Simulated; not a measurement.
For K²⁺ in [Ne] 3s2 3p5, the spin moment of the 3p shell is fixed at a series of values. Level of theory: non-relativistic Kohn-Sham, LDA (Slater exchange, Perdew-Wang correlation), spin-polarised, spherical densities, point nucleus. Computed with the in-house radial solver. Wanted, and plotted below: the energy and the exchange splitting.

The energy falls with the moment, to −0.274 eV at M = 1 μB, the largest moment run; with one electron or hole in the shell the exact energy would hardly depend on M, so most of the fall is the functional's fractional-spin error. A fit E = −I M²/4 gives an exchange integral I of about 1.1 eV, and the exchange splitting grows nearly in proportion to M, to 1.10 eV (1.1 eV per μB).

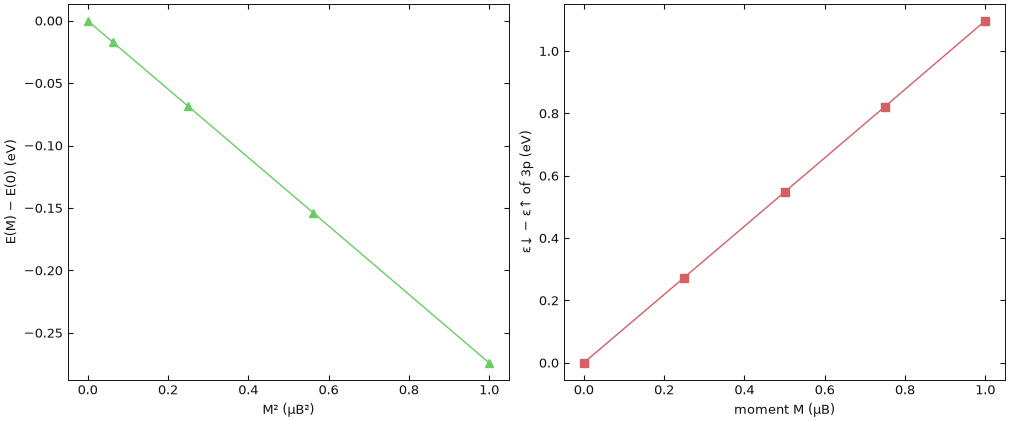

Cost: 5 timed runs behind this took 0.07 s of wall time each, on one thread (processor not recorded).
